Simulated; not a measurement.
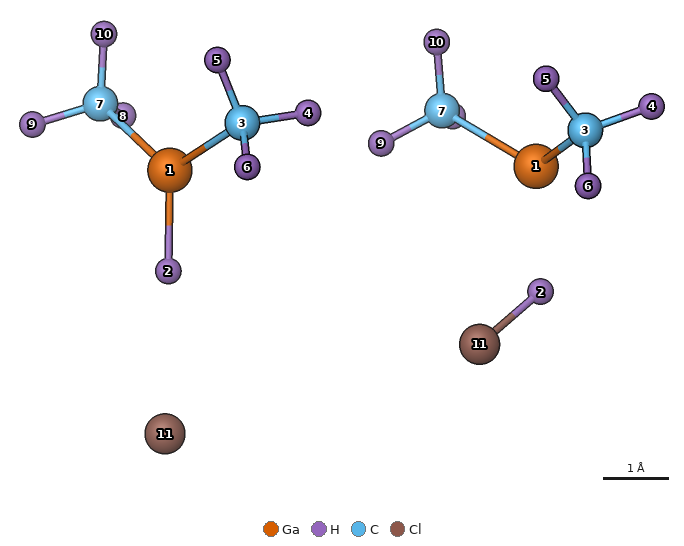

Two geometries of C2H7ClGa (multiplicity 2), drawn at one scale. One is the start of a relaxation, the other its converged end. A ball-and-stick model, seen from a free direction.

All numbers below come from UKS PBE/def2-SVP. Settings: collinear spin; force threshold 0.03 eV/Å; at most 50 steps.

### Which of the two is the end point?

The right one is the relaxed one. The run was meant to prepare an end point of a later path (reaction) calculation, from a guessed geometry; whether the relaxed structure still is that end point isn't judged here. The atom that moves furthest after the best rigid fit is Cl11 (1.55 Å). By element the largest moves are Cl 1.55 Å, H 0.69 Å, Ga 0.49 Å, C 0.12 Å. Near-neighbour distances that change, for instance: Ga1–Cl11 4.135 → 2.947 Å, H2–Cl11 2.553 → 1.428 Å, Ga1–H2 1.583 → 1.972 Å, Ga1–C3 1.978 → 1.994 Å. New bonds form, among them: H2–Cl11 (2.55 → 1.43 Å). Among the angles between lasting bonds that change: Ga1–C3–H6 112.2° → 109.8°. Among other motions, groups turn about Ga1–C7 by about 25°. Over 20 accepted moves (22 points after the start) the energy falls by 0.922 eV. The largest force component goes from 0.92 to 0.015 eV/Å. The line search rejected the trial steps at points 12, 21 of the run, counted from 0. The forces were under the threshold at step 10 (counted from 0), but the run went on from there. The run took 45 s on 4 threads of Arm Neoverse V1, with other jobs on the host, peak memory 0.22 GiB.

Limits of the set-up: the start holds two separate molecules, 2.6 Å apart at their closest, whose relative position is a soft coordinate and is computed without a dispersion correction.
